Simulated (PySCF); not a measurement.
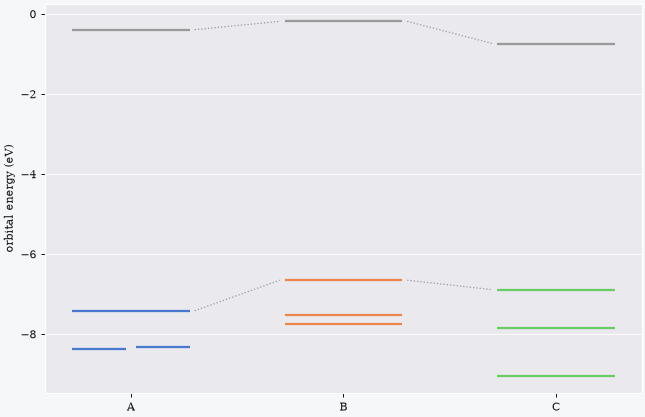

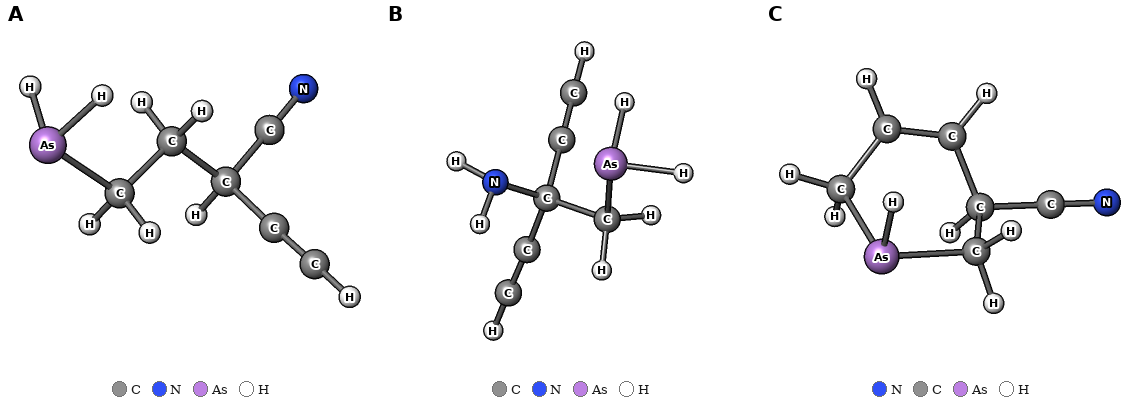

Related molecules: A is C₆H₈AsN, SMILES C#C[C@H](C#N)CC[AsH2]; B is C₆H₈AsN, SMILES C#CC(N)(C#C)C[AsH2]; C is C₆H₈AsN, SMILES N#C[C@@H]1C=CC[AsH]C1. Frontier orbital energies, B3LYP/def2-SVPD in PySCF 2.14.0, at a GFN2-xTB geometry (no frequency check); drawn are at most three filled levels and, in grey, the LUMO with any level within 0.03 eV of it; dotted lines join the HOMOs and the LUMOs.

Q: What does the change do to the frontier levels?

A: From A to B the HOMO rises by 0.76 eV and the LUMO rises by 0.21 eV, so the separation goes from 7.02 to 6.47 eV. From A to C the HOMO rises by 0.53 eV and the LUMO falls by 0.34 eV, so the separation goes from 7.02 to 6.15 eV.

Caveats, for all or some of the runs: one conformer of a flexible molecule; the tight-binding geometry is rougher than a DFT one and adds to the error.

Time and hardware: 3 timed runs behind this (TDDFT B3LYP/def2-SVPD; inputs of 16 atoms) took 1.9 to 2 min of wall time each, on one thread of Arm Neoverse N1. The hosts were shared with other jobs, which can slow a run.
